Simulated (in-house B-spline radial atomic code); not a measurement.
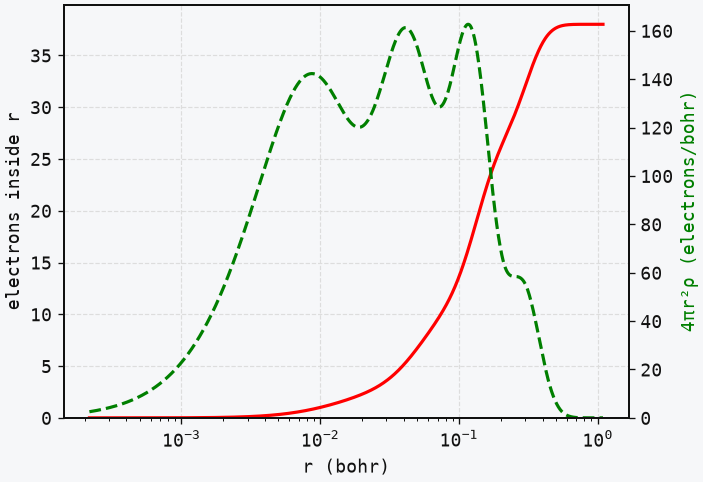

U⁵⁴⁺ (Z = 92, 38 electrons); electrons: [He] 2s2 2p5 3s2 3p6 3d10 4s2 4p6 4d3 (2p1/2: 2, 2p3/2: 3, 4d3/2: 1.2, 4d5/2: 1.8). Computed with an in-house B-spline radial code: Dirac-Hartree-Fock, average of configuration, Fermi nucleus, basis-set limit.

```
Z = 92
electrons = 38.0
configuration = 1s2 2s2 2p-2 2p+3 3s2 3p6 3d10 4s2 4p6 4d3
hamiltonian = dirac
method = hf
spin_polarised = False
nucleus = fermi
rms_radius = 5.8571
mass_number = 238
atomic_mass = 238.050786936
speed_of_light = 137.035999084
```

The plot shows the number of electrons inside radius r (solid) and the radial density 4πr²ρ (dashed).

**Read the plot.**

The count levels off at 38 electrons. Half of them lie within 0.134 bohr, 90 % within 0.343 bohr and 99 % within 0.496 bohr. The radial density has minima at 0.019 and 0.072 bohr, where the count stands at 2.2 and 9.8; these part the shells that the density resolves.

Timing: the run behind this took 0.53 s (wall time) on one thread (processor not recorded).
